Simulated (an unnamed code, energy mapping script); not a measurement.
# GdS in the rock-salt structure: exchange couplings from total energies

Wanted: the magnetic order of GdS in the rock-salt structure, its couplings and an estimate of its ordering temperature, by LDA+U (7.2 eV).

Main program and level: unnamed code; LDA with U = 7.2 eV on Gd f, ortho-atomic projectors; plane waves, U on orthogonalised atomic orbitals unless named otherwise, collinear spin, no spin–orbit coupling.

### Step 1. The structure

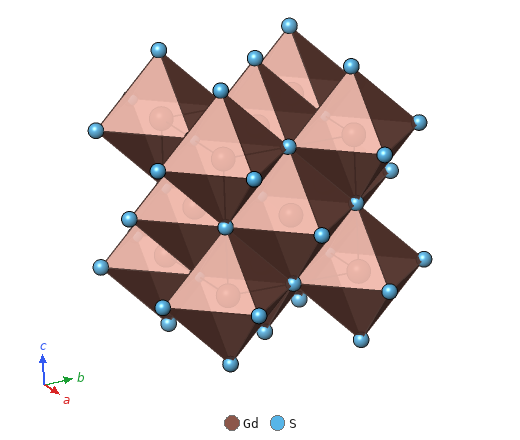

Start, viewed from a free direction; gadolinium brown, sulfur blue. This picture shows the conventional cell, with its axes. Some periodic images of atoms are drawn too.

This cell was built for the study (rocksalt prototype, lattice guessed from radii), not taken from an experiment; the compound need not form in this structure.

The cell was relaxed beforehand in the unnamed code under PBEsol with U = 6 eV on Gd f, ortho-atomic projectors, from parallel moments.

A Hubbard U penalises fractional filling of the shell. It raises the cost of virtual hops to the neighbours, so couplings that rest on such hops usually weaken.

### Step 2. Seed run in the crystal's own cell

A corrected shell can settle in several orbital fillings. One parallel run, with an occupation width a fifth wider than the orders use, therefore is to supply the occupation matrices. All orders start from them.

Input file input.yaml:

```yaml
crystal:
  lattice:
    - [0.0, 2.76397496, 2.76397496]
    - [2.76397496, 0.0, 2.76397496]
    - [2.76397496, 2.76397496, 0.0]
  atoms:
    - { symbol: Gd, position: [0.0, 0.0, 0.0], spin: 7.0 }
    - { symbol: S, position: [0.5, 0.5, 0.5] }
magnetization:
  spin_polarized: true
kpoints:
  mp_grid: { grid: [10, 10, 10] }
hamiltonian:
  xc: lda
  hubbard:
    sites: [{ species: Gd, l: f, u_eff: 7.2 }]
    projectors: ortho-atomic
scf:
  occupations: { method: fermi_dirac, width: 0.06 }
output:
  eigenvalues: true
```

Command:

```console
$ dft run input.yaml --threads 4 --pin off --max-ram 8192MiB --backend cpu --events-out ev --progress --plain --runs-dir out
```

Numbers of over 12 decimals in the logs are rounded to 6 here.

Output:

```text
Engine: dft, aarch64-unknown-linux-gnu
Pseudopotentials: kind: paw
Pseudopotential: Gd, paw, valence charge 18, recommended cutoff 420 eV (normal), Gd.paw
Pseudopotential: S, paw, valence charge 6, recommended cutoff 420 eV (normal), S.paw
Functional definition: SPW92
  exchange = slater_x
  correlation = pw_c
Crystal: 2 atoms, lattice volume = 42.231 Å³
Basis set: ecut = 420 eV, 869 PW (Γ)
Bands: 20, of which v1, the nominal top of the filled ones, is band 12 counted from 1 (11 counted from 0)
Symmetry: 48 space group operations
Space group: Fm-3m (ITA 225), of the structure as read, at distance tolerance 3.5e-5 Å
Magnetic group: BNS 225.116 (UNI 1618), of the structure as read, at distance tolerance 3.5e-5 Å
k-points: 47 of 1000
Non-local potential: Gd, projectors of the file, l = 0: 3, l = 1: 2, l = 2: 2, l = 3: 3
Non-local potential: S, projectors of the file, l = 0: 2, l = 1: 2, l = 2: 2
PAW form: soft (Blöchl's): semilocal exchange-correlation on the pseudo side does not see the compensation charge
PAW frozen core: Gd, regenerated for the run's functional, and the local potential with it (the file was generated under x = pbe(κ = 0.804, μ = 0.219515), c = pbe(β = 0.066725))
PAW frozen core: S, regenerated for the run's functional, and the local potential with it (the file was generated under x = pbe(κ = 0.804, μ = 0.219515), c = pbe(β = 0.066725))
PAW one-centre angular grid: Gd, 590 points (default); XC on 64 Gauss nodes
PAW one-centre angular grid: S, 110 points (default); XC on 64 Gauss nodes
Initial density: superposition of atomic densities (chi_scale 0.1, normalization cell, long waves kept (reshape's long-wave potential 0.00 eV rms))
Starting moments: Σ|m| = 7 μB on 1 of 2 sites
Initial wavefunctions: pseudopotential atomic-orbital guess
Functional: x = slater, c = lda
iter 1 solved again at ethr=1.08e-3 eV; its pass at ethr=3.10e-3 eV (dr2=2.60e-1 eV) is discarded
SCF iter   1: F=—  HF=-9999.775039 eV  |F-HF|=—  |Δ(HF+E_count)|=         —  Δρ=3.30e-2 (↑2.53e-2 ↓3.30e-2)  dr2=2.60e-1  dr2_m=2.50e-1  M=6.996 μB ∫|m|=7.070 μB  β_m=0.30  ethr=1.08e-3  ⟨swp⟩=1.0  Hψ=11871  notcnv=0
Mixer restart at iter 1: flushing history
preconditioner: auto → Kerker (q_TF=auto, 2.483 Å⁻¹)  [metal: Δε(μ)=0.059 eV  Ē_g=14.137 eV  σ=0.060 eV  W_gap=0.23  n_scr=14 (ndim 8)  ℏωp=26.8 eV  f_vac=0.000  D(μ)=1.61/eV (n_scr^D=14)]
spin=Collinear: Kerker preconditioning applied to the charge; magnetization (m = ρ↑ − ρ↓) channel mixes plain (no charge-response kernel on spin).
SCF iter   2: F=—  HF=-9999.889965 eV  |F-HF|=—  |Δ(HF+E_count)|=   1.15e-1  Δρ=2.96e-2 (↑1.73e-2 ↓2.96e-2)  dr2=1.24e-1  dr2_m=1.69e-1  M=7.048 μB ∫|m|=7.118 μB  β_m=0.62  ethr=1.08e-3  ⟨swp⟩=1.5  Hψ=2148  notcnv=0
[...]
SCF iter   5: F=—  HF=-10000.466091 eV  |F-HF|=—  |Δ(HF+E_count)|=   1.55e-2  Δρ=1.22e-3 (↑6.20e-4 ↓1.22e-3)  dr2=1.42e-3  dr2_m=6.98e-5  M=7.183 μB ∫|m|=7.252 μB  β_m=0.74  ethr=1.20e-5  ⟨swp⟩=2.3  Hψ=3860  notcnv=0  defer=277
SCF iter   6: F=—  HF=-10000.466137 eV  |F-HF|=—  |Δ(HF+E_count)|=   4.67e-5  Δρ=2.84e-4 (↑1.76e-4 ↓2.84e-4)  dr2=1.04e-4  dr2_m=3.44e-6  M=7.188 μB ∫|m|=7.258 μB  β_m=0.87  ethr=5.92e-6  ⟨swp⟩=2.5  Hψ=3289  notcnv=0  defer=277
SCF iter   7: F=—  HF=-10000.466129 eV  |F-HF|=—  |Δ(HF+E_count)|=   8.13e-6  Δρ=4.11e-5 (↑4.11e-5 ↓3.76e-5)  dr2=1.52e-6  dr2_m=1.12e-7  M=7.190 μB ∫|m|=7.260 μB  β_m=0.94  ethr=4.33e-7  ⟨swp⟩=2.0  Hψ=3347  notcnv=0  defer=277
SCF iter   8: F=—  HF=-10000.466130 eV  |F-HF|=—  |Δ(HF+E_count)|=   6.98e-7  Δρ=1.03e-5 (↑6.54e-6 ↓1.03e-5)  dr2=9.08e-8  dr2_m=9.42e-9  M=7.190 μB ∫|m|=7.261 μB  β_m=0.97  ethr=6.32e-9  ⟨swp⟩=2.3  Hψ=3317  notcnv=0  defer=277
SCF iter   9: F=-10000.466130 eV  HF=-10000.466130 eV  |F-HF|=3.29e-8  |Δ(HF+E_count)|=   4.73e-8  Δρ=8.24e-6 (↑2.24e-6 ↓8.24e-6)  dr2=3.13e-8  dr2_m=7.84e-9  M=7.190 μB ∫|m|=7.261 μB  ethr=3.78e-10  ⟨swp⟩=5.8  Hψ=8919  notcnv=0
SCF 1 converged in 9 iterations: F = -10000.466130 eV  dr2 = 3.13e-8
[...]
SCF converged after 9 iterations
Magnetization: 7.1900 μB (15.5950 up, 8.4050 down)
Absolute magnetization: 7.2607 μB (∫|ρ↑−ρ↓|, with the PAW one-centre terms)
Spin contamination: 0.0088 ħ² per cell (⟨S²⟩ above its minimum at these occupations)
Per-site moments (μB) at R_I (Å): [(7.034188, 1.140139671), (-0.031621, 1.140139671)]
Free energy (F): -10000.466130 eV
Harris-Foulkes:  -10000.466130 eV  (|F-HF|=3.29e-8)
Internal energy: -10000.455088 eV  (E = F + TS)
E sigma→0 (E₀):  -10000.460609 eV
Entropy (-TS):   -0.011042 eV (-5.521 meV/atom)
Fermi energy:    14.130697 eV
--- Per-component energies (eV) ---
  E_band       = -10.353252
  E_kinetic    = 518.124977
  E_local      = -2112.855296  (includes V_loc(G=0)·N_el)
  E_nonlocal   = 319.844950
  E_hartree    = 873.310915
  E_xc         = -331.707488
  E_vxc        = -345.561604  (∫ρ·V_xc dr)
  E_hubbard    = 0.152184  (on-site DFT+U / exact-exchange correction)
  E_vhub       = -24.997822  (the Hubbard potential's part of the band-sum identity)
  E_paw        = -6812.443564  (= ΣΔE_a)
  E_vpaw       = -111.520519  (= ΣTr[D̂ρ^β])
  E_aug_tail   = 0.000002  (compensation charges beyond the density's cutoff)
  E_ewald      = -2456.313999
  E_core_change = 1.432231  (= ΣΔE_core)
  E_smearing   = -0.011042  (= −TS)
  E_closure    = -0.000000  (closes the sum)
  Σ components = -10000.466130   (vs F -10000.466130, Δ=0.00e0)
--- Band table (eV; the first three rows and the last of 94) ---
  k-point 0 ↑: bands = [... 8 lower, 4.6310, 4.7200, 4.7200, 4.7200, 11.0714, 11.0714, 11.0714, 13.5627, ... 8 higher]
  k-point 1 ↑: bands = [... 8 lower, 4.6360, 4.7125, 4.7125, 4.7203, 10.4363, 10.6802, 10.6802, 13.7457, ... 8 higher]
  k-point 2 ↑: bands = [... 8 lower, 4.6499, 4.6939, 4.6939, 4.7211, 9.2625, 9.9602, 9.9602, 14.0528, ... 8 higher]
  k-point 46 ↓: bands = [... 8 lower, 14.1885, 15.8765, 16.8140, 16.8435, 16.8583, 16.8996, 16.9729, 17.1116, ... 8 higher]
Occupation matrices written to <dir>
```

The job ended after 2.6 s (4 threads of Arm Neoverse V1, shared host; peak memory 0.42 GiB).

Numbers from this step:

* final state: ferromagnetic
* electrons in the corrected shells: 7.028 e
* largest moment: 7.034 μB

### Step 3. Parallel start in cell A (4 atoms)

The parallel order is the zero of energy for this cell and mesh.

Input file input.yaml:

```yaml
crystal:
  lattice:
    - [0.0, -2.76397496, -2.76397496]
    - [-2.76397496, 0.0, -2.76397496]
    - [2.76397496, 2.76397496, -5.52794992]
  atoms:
    - { symbol: Gd, position: [0.5, 0.5, 0.5], spin: 7.0 }
    - { symbol: Gd, position: [0.0, 0.0, 0.0], spin: 7.0 }
    - { symbol: S, position: [0.75, 0.75, 0.75] }
    - { symbol: S, position: [0.25, 0.25, 0.25] }
magnetization:
  spin_polarized: true
kpoints:
  mp_grid: { grid: [9, 9, 9] }
hamiltonian:
  xc: lda
  hubbard:
    sites:
      - { species: Gd, l: f, u_eff: 7.2 }
      - { site: 0, l: f, u_eff: 7.2, starting_ns: [{ spin: up, occupation_matrix: gd1_major }, { spin: down, occupation_matrix: gd1_minor }] }
      - { site: 1, l: f, u_eff: 7.2, starting_ns: [{ spin: up, occupation_matrix: gd1_major }, { spin: down, occupation_matrix: gd1_minor }] }
    projectors: ortho-atomic
    occupation_matrices:
      gd1_major:
        matrix:
          - [0.999, 0.0, 0.0, 0.0, 0.0, 0.0, 0.0]
          - [0.0, 0.999, 0.0, 0.0, 0.0, 0.0, 0.0]
          - [0.0, 0.0, 0.999, 0.0, 0.0, 0.0, 0.0]
          - [0.0, 0.0, 0.0, 0.999, 0.0, 0.0, 0.0]
          - [0.0, 0.0, 0.0, 0.0, 0.999, 0.0, 0.0]
          - [0.0, 0.0, 0.0, 0.0, 0.0, 0.999, 0.0]
          - [0.0, 0.0, 0.0, 0.0, 0.0, 0.0, 0.999]
      gd1_minor:
        matrix:
          - [0.008, 0.0, 0.0, 0.0, 0.0, 0.0, 0.0]
          - [0.0, 0.005, 0.0, 0.0, 0.0, -0.002, 0.0]
          - [0.0, 0.0, 0.005, 0.0, 0.0, 0.0, 0.002]
          - [0.0, 0.0, 0.0, 0.003, 0.0, 0.0, 0.0]
          - [0.0, 0.0, 0.0, 0.0, 0.002, 0.0, 0.0]
          - [0.0, -0.002, 0.0, 0.0, 0.0, 0.006, 0.0]
          - [0.0, 0.0, 0.002, 0.0, 0.0, 0.0, 0.006]
scf:
  occupations: { method: fermi_dirac, width: 0.05 }
output:
  eigenvalues: true
```

Output:

```text
Warning: crystal.symmetry: narrowed to the stabiliser of the occupation matrices — unitary ops 24 → 8; lowered by the specified shells (site 0, l: f), (site 1, l: f); largest admitted image defect 2.7e-15, smallest excluded 4.4e-4 — at a rounding scale rather than a splitting's, so precision (not physics) most likely lowered the group: (i) a fixed point transcribed at too few decimals — re-emit the block at full precision (to 7 decimals or more, rounded to nearest) from a symmetrised source (a converged report's `n_mat` / `n_mat_spinor`) (of a frozen-density pass: in the run whose state it reads); [rest of the remark cut]
[...]
Crystal: 4 atoms, lattice volume = 84.462 Å³
Basis set: ecut = 420 eV, 1701 PW (Γ)
Bands: 38, of which v1, the nominal top of the filled ones, is band 24 counted from 1 (23 counted from 0)
Symmetry: 8 space group operations
k-points: 205 of 729
[...]
Starting moments: Σ|m| = 14 μB on 2 of 4 sites
[...]
SCF iter   7: F=—  HF=-20000.937154 eV  |F-HF|=—  |Δ(HF+E_count)|=   4.12e-3  Δρ=2.95e-4 (↑2.95e-4 ↓1.69e-4)  dr2=8.67e-5  dr2_m=9.98e-6  M=14.357 μB ∫|m|=14.511 μB  β_m=0.30  ethr=4.16e-7  ⟨swp⟩=2.1  Hψ=27922  notcnv=0  defer=634
[...]
spin-set hold released at iteration 7 (site moments contracting): the magnetisation degrees of freedom join the quasi-Newton model from the next iteration; the mixer history was flushed
SCF iter   8: F=—  HF=-20000.939171 eV  |F-HF|=—  |Δ(HF+E_count)|=   2.02e-3  Δρ=2.42e-4 (↑2.42e-4 ↓1.69e-4)  dr2=7.28e-5  dr2_m=6.96e-6  M=14.357 μB ∫|m|=14.510 μB  β_m=0.65  ethr=1.81e-7  ⟨swp⟩=2.2  Hψ=23202  notcnv=0  defer=651
[...]
SCF iter  12: F=-20000.941282 eV  HF=-20000.941282 eV  |F-HF|=1.83e-9  |Δ(HF+E_count)|=   1.67e-7  Δρ=4.62e-6 (↑4.62e-6 ↓4.43e-6)  dr2=8.57e-8  dr2_m=3.68e-10  M=14.356 μB ∫|m|=14.507 μB  ethr=2.08e-10  ⟨swp⟩=5.0  Hψ=55239  notcnv=0
the search or the solves at the SCF's close seem to have found levels that the self-consistency loop had missed (the run counts 4). By its estimate they hold under 1e-12 electrons; where the run keeps them, the occupations were computed again with them
SCF 1 converged in 12 iterations: F = -20000.941282 eV  dr2 = 8.57e-8
[...]
SCF converged after 12 iterations
Magnetization: 14.3559 μB (31.1780 up, 16.8220 down)
Absolute magnetization: 14.5068 μB (∫|ρ↑−ρ↓|, with the PAW one-centre terms)
[...]
Per-site moments (μB) at R_I (Å): [(7.031226, 1.140140), (7.031226, 1.140139671), (-0.034379, 1.140140), (-0.034379, 1.140139671)]
Free energy (F): -20000.941282 eV
[...]
Internal energy: -20000.930814 eV  (E = F + TS)
E sigma→0 (E₀):  -20000.936048 eV
Entropy (-TS):   -0.010468 eV (-2.617 meV/atom)
Fermi energy:    14.096355 eV
[...]
--- Specified on-site occupations, and those of the state reported ---
  electrons in the specified blocks: 14.0560 specified, 14.0573 found
  site 1 (l=f) ↓: largest change of an orbital's occupation 0.0004; electrons 0.0350 specified, 0.0357 found; spectral distance 0.0006
[...]
site 1 (l=f) ↑: largest change of an orbital's occupation 0.0002; electrons 6.9930 specified, 6.9929 found; spectral distance 0.0004
[...]
--- Band table (eV; the first three rows and the last of 410) ---
  k-point 0 ↑: bands = [... 20 lower, 4.7200, 4.7201, 4.7233, 4.7890, 6.9799, 8.7523, 8.7523, 11.0723, ... 10 higher]
  k-point 1 ↑: bands = [... 20 lower, 4.7176, 4.7202, 4.7232, 4.7679, 7.0849, 8.7981, 8.7981, 10.8494, ... 10 higher]
  k-point 2 ↑: bands = [... 20 lower, 4.7109, 4.7205, 4.7207, 4.7230, 7.3795, 8.9333, 8.9333, 10.3169, ... 10 higher]
  k-point 204 ↓: bands = [... 20 lower, 16.7374, 16.7575, 16.7716, 16.8098, 16.8245, 16.8306, 16.9496, 16.9589, ... 10 higher]
Occupation matrices written to <dir>
```

Elapsed: 29 s, on 4 threads; peak memory 1.3 GiB.

Spin moment in the sphere by atom:

| atom | spin moment in the sphere (μB) |
| --- | --- |
| Gd1 | 7.03 |
| Gd2 | 7.03 |
| S3 | -0.03 |
| S4 | -0.03 |

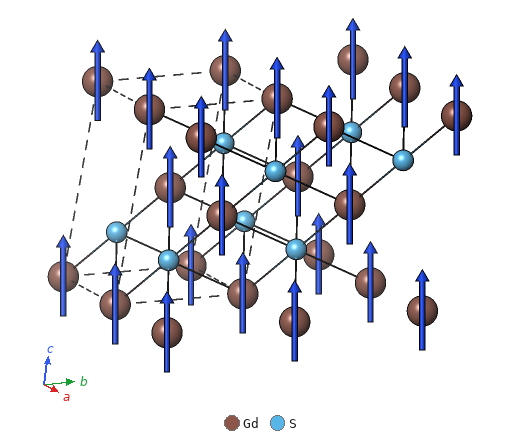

Spin moment in the sphere as arrows, the longest 7.03 μB. Up and down stand for the sign. Arrows give size and sign along the axis of quantisation, drawn up and down the page. Bonds to atoms that aren't drawn are left out. 2×2×1 cells are drawn. Some periodic images of atoms are drawn too.

The run ends ferromagnetic.

### Step 4. Order 2: compensated +−, cell A of 4 atoms

This order reverses 6 of the 12 neighbours at 3.91 Å, 6 of the 6 neighbours at 5.53 Å and 12 of the 24 neighbours at 6.77 Å, counted for an average magnetic atom.

Changes to input.yaml since step 3:

```diff
@@ -7,3 +7,3 @@
     - { symbol: Gd, position: [0.5, 0.5, 0.5], spin: 7.0 }
-    - { symbol: Gd, position: [0.0, 0.0, 0.0], spin: 7.0 }
+    - { symbol: Gd, position: [0.0, 0.0, 0.0], spin: -7.0 }
     - { symbol: S, position: [0.75, 0.75, 0.75] }
@@ -20,3 +20,3 @@
       - { site: 0, l: f, u_eff: 7.2, starting_ns: [{ spin: up, occupation_matrix: gd1_major }, { spin: down, occupation_matrix: gd1_minor }] }
-      - { site: 1, l: f, u_eff: 7.2, starting_ns: [{ spin: up, occupation_matrix: gd1_major }, { spin: down, occupation_matrix: gd1_minor }] }
+      - { site: 1, l: f, u_eff: 7.2, starting_ns: [{ spin: up, occupation_matrix: gd1_minor }, { spin: down, occupation_matrix: gd1_major }] }
     projectors: ortho-atomic
```

Output:

```text
[...]
Crystal: 4 atoms, lattice volume = 84.462 Å³
Basis set: ecut = 420 eV, 1701 PW (Γ)
Bands: 38, of which v1, the nominal top of the filled ones, is band 24 counted from 1 (23 counted from 0)
Symmetry: 4 space group operations
k-points: 205 of 729
[...]
Starting moments: Σ|m| = 14 μB on 2 of 4 sites
[...]
the translation (0.5, 0.5, 0.5) carries every atom to within crystal.symmetry.tolerance of an atom of its element with the starting moment reversed, but both spin channels are solved: the dense FFT box has an odd point count along it
[...]
SCF iter  12: F=-20000.975226 eV  HF=-20000.975226 eV  |F-HF|=1.55e-9  |Δ(HF+E_count)|=   1.61e-7  Δρ=3.70e-6 (↑3.70e-6 ↓3.70e-6)  dr2=5.55e-8  dr2_m=1.28e-10  M=-0.000 μB ∫|m|=14.605 μB  ethr=2.08e-10  ⟨swp⟩=6.8  Hψ=62289  notcnv=0
SCF 1 converged in 12 iterations: F = -20000.975226 eV  dr2 = 5.55e-8
[...]
SCF converged after 12 iterations
Magnetization: -0.0000 μB (24.0000 up, 24.0000 down)
Absolute magnetization: 14.6056 μB (∫|ρ↑−ρ↓|, with the PAW one-centre terms)
[...]
Per-site moments (μB) at R_I (Å): [(7.058581, 1.140140), (-7.058581, 1.140139671), (-9.812599483952752e-10, 1.140140), (-9.812591943461204e-10, 1.140139671)]
Free energy (F): -20000.975226 eV
[...]
Internal energy: -20000.959661 eV  (E = F + TS)
E sigma→0 (E₀):  -20000.967444 eV
Entropy (-TS):   -0.015566 eV (-3.891 meV/atom)
Fermi energy:    14.060142 eV
[...]
--- Specified on-site occupations, and those of the state reported ---
  electrons in the specified blocks: 14.0560 specified, 14.0643 found
[...]
--- Band table (eV; the first three rows and the last of 410) ---
  k-point 0 ↑: bands = [... 20 lower, 10.9232, 10.9287, 10.9287, 13.8428, 13.8428, 13.8503, 14.7993, 14.7993, ... 10 higher]
  k-point 1 ↑: bands = [... 20 lower, 10.7268, 10.8173, 10.8173, 13.8932, 13.9082, 13.9082, 14.9563, 14.9563, ... 10 higher]
  k-point 2 ↑: bands = [... 20 lower, 10.2422, 10.5374, 10.5374, 13.9743, 14.0860, 14.0860, 15.3796, 15.3796, ... 10 higher]
  k-point 204 ↓: bands = [... 20 lower, 9.2114, 9.3616, 9.5518, 13.5920, 14.4376, 16.2625, 16.4399, 16.6690, ... 10 higher]
Occupation matrices written to <dir>
```

Elapsed: 26 s, on 4 threads; peak memory 1.3 GiB; 1.7 min of CPU time.

Spin moment in the sphere by atom:

| atom | spin moment in the sphere (μB) |
| --- | --- |
| Gd1 | 7.06 |
| Gd2 | -7.06 |
| S3 | 0.00 |
| S4 | 0.00 |

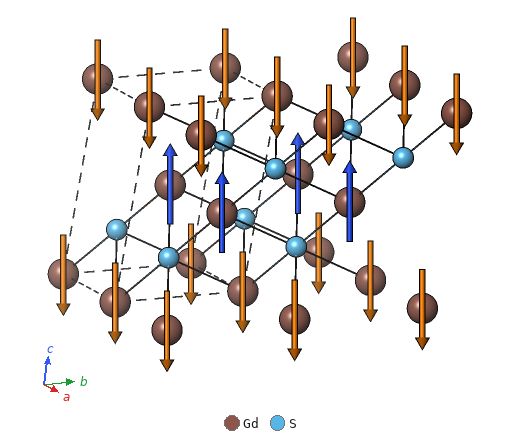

Spin moment in the sphere as arrows, the longest 7.06 μB. Up and down stand for the sign. Arrows give size and sign along the axis of quantisation, drawn up and down the page. The two directions have two colours. Bonds to atoms that aren't drawn are left out. 2×2×1 cells are drawn. Some periodic images of atoms are drawn too.

The run ends antiferromagnetic, 15.70 meV a magnetic atom below the parallel order of its cell (energies taken at zero occupation width, not the printed F).

### Step 5. Parallel start in cell B (4 atoms)

The parallel order again, as the reference for this cell.

This run holds the same structure in another cell (c 6.770 → 5.528 Å, α 73.2 → 90.0°, β 73.2 → 90.0°, γ 60.0 → 90.0°).

Changes to input.yaml since step 4:

```diff
@@ -3,9 +3,9 @@
     - [0.0, -2.76397496, -2.76397496]
-    - [-2.76397496, 0.0, -2.76397496]
-    - [2.76397496, 2.76397496, -5.52794992]
+    - [0.0, 2.76397496, -2.76397496]
+    - [5.52794992, 0.0, 0.0]
   atoms:
     - { symbol: Gd, position: [0.5, 0.5, 0.5], spin: 7.0 }
-    - { symbol: Gd, position: [0.0, 0.0, 0.0], spin: -7.0 }
-    - { symbol: S, position: [0.75, 0.75, 0.75] }
-    - { symbol: S, position: [0.25, 0.25, 0.25] }
+    - { symbol: Gd, position: [0.0, 0.0, 0.0], spin: 7.0 }
+    - { symbol: S, position: [0.5, 0.5, 0.0] }
+    - { symbol: S, position: [0.0, 0.0, 0.5] }
 magnetization:
@@ -13,3 +13,3 @@
 kpoints:
-  mp_grid: { grid: [9, 9, 9] }
+  mp_grid: { grid: [8, 8, 6] }
 hamiltonian:
@@ -20,3 +20,3 @@
       - { site: 0, l: f, u_eff: 7.2, starting_ns: [{ spin: up, occupation_matrix: gd1_major }, { spin: down, occupation_matrix: gd1_minor }] }
-      - { site: 1, l: f, u_eff: 7.2, starting_ns: [{ spin: up, occupation_matrix: gd1_minor }, { spin: down, occupation_matrix: gd1_major }] }
+      - { site: 1, l: f, u_eff: 7.2, starting_ns: [{ spin: up, occupation_matrix: gd1_major }, { spin: down, occupation_matrix: gd1_minor }] }
     projectors: ortho-atomic
```

Output:

```text
[...]
Crystal: 4 atoms, lattice volume = 84.462 Å³
Basis set: ecut = 420 eV, 1675 PW (Γ)
Bands: 38, of which v1, the nominal top of the filled ones, is band 24 counted from 1 (23 counted from 0)
Symmetry: 16 space group operations
k-points: 84 of 384
[...]
Starting moments: Σ|m| = 14 μB on 2 of 4 sites
[...]
k-point 1 ↑: bands = [... 20 lower, 4.7023, 4.7151, 4.7151, 4.7151, 8.6725, 10.2282, 10.3576, 10.3576, ... 10 higher]
  k-point 2 ↑: bands = [... 20 lower, 4.6869, 4.7024, 4.7030, 4.7030, 8.2582, 9.0205, 10.3427, 10.3427, ... 10 higher]
  k-point 83 ↓: bands = [... 20 lower, 16.8191, 16.8191, 16.8535, 16.8535, 16.8535, 16.8535, 16.9013, 16.9013, ... 10 higher]
Occupation matrices written to <dir>
[key lines of the parts left out:]
SCF converged after 12 iterations
Magnetization: 14.4284 μB (31.2142 up, 16.7858 down)
Free energy (F): -20000.927668 eV
Fermi energy:    14.063220 eV
```

Wall time 12 s (4 threads); peak memory 0.72 GiB.

The run ends ferromagnetic. For each magnetic atom its energy differs from the parallel run of the first cell by 7.89 meV, an error that one common reference would have brought in.

(Part 1 of 2 ends here.)

[Logs and program files are shortened in this print: banners, set-up blocks, solver, clock and traceback lines can be left out without a mark of their own.]

[Logs are printed without paths, hosts, clocks, repeated set-up lines and the standing remarks that a program may print on its own settings, such as how far it seeks lower states.]

[Hosts, paths, dates, database ids (printed as entryN), source tags and the programs' standing remarks are cut or masked in the printed files.]

[Where a cell is said to come from a database of computed structures, the database is the Materials Project.]
